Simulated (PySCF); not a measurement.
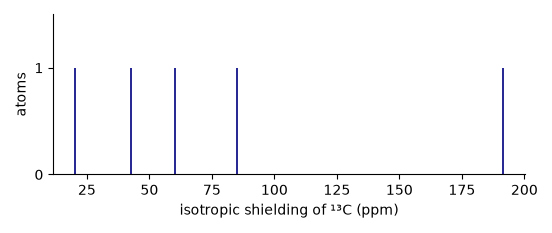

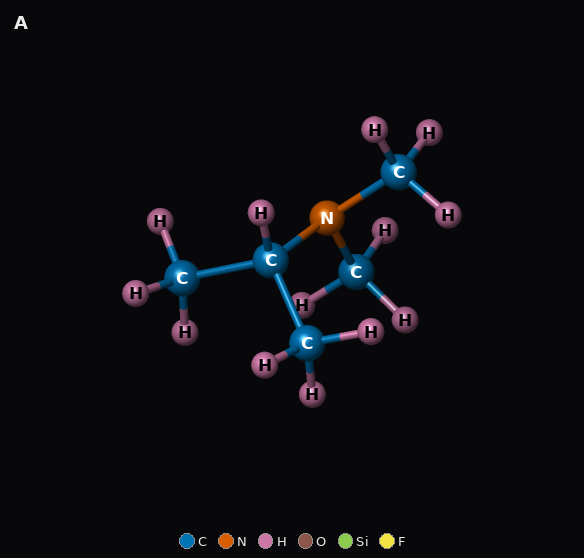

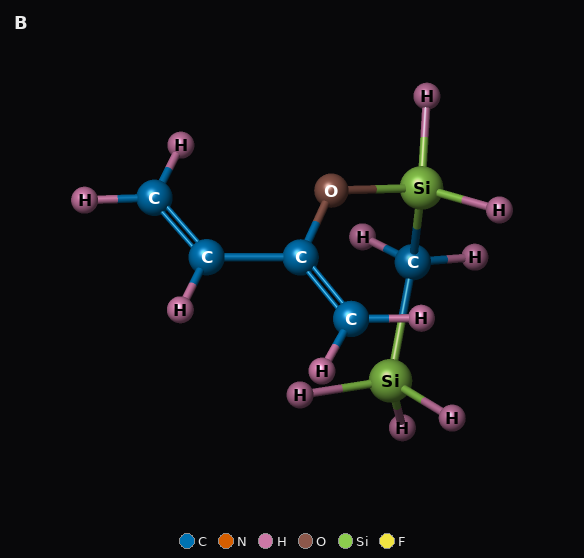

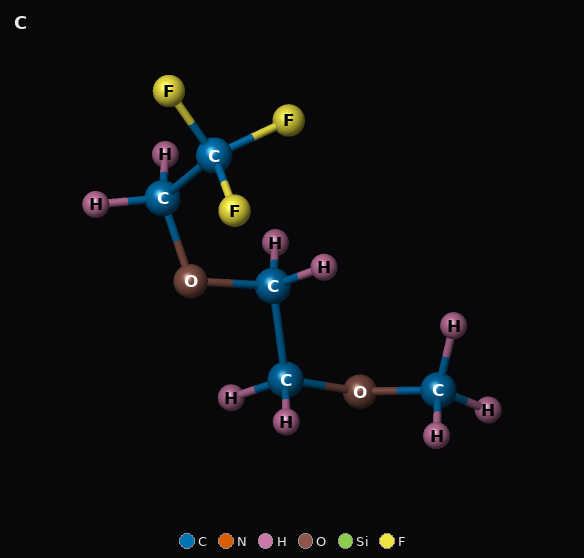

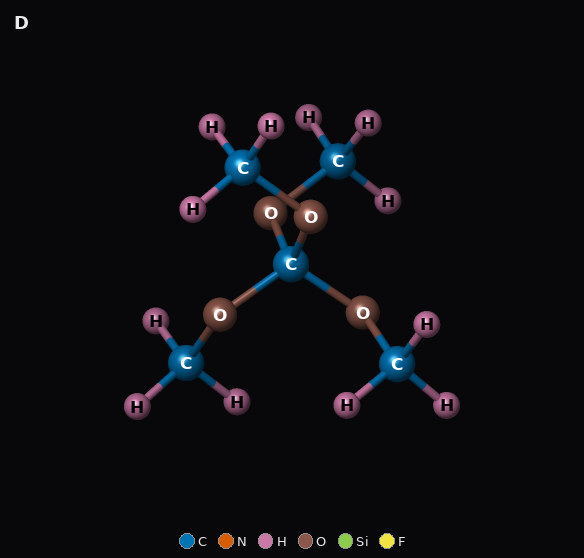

The sticks are computed shieldings of one of the molecules, for one fixed geometry (PBE0-D3(BJ)/def2-SVP) with near-equal lines merged to their mean. Low shielding means a high chemical shift. Method: GIAO PBE0/pcSseg-1 NMR shielding, non-relativistic, gas phase (PySCF 2.14.0).

### Match the spectrum to a structure.

B, `C=CC(=C)O[SiH2]C[SiH3]`. Its 5 C atoms give lines at 20.1, 42.8, 60.1, 85.1, 191.6 ppm.

Timing: 4 timed runs behind this (PBE0/pcSseg-1 NMR shielding; inputs of 19 to 21 atoms) took 21 to 38 s of wall time each, on one thread (processor not recorded).
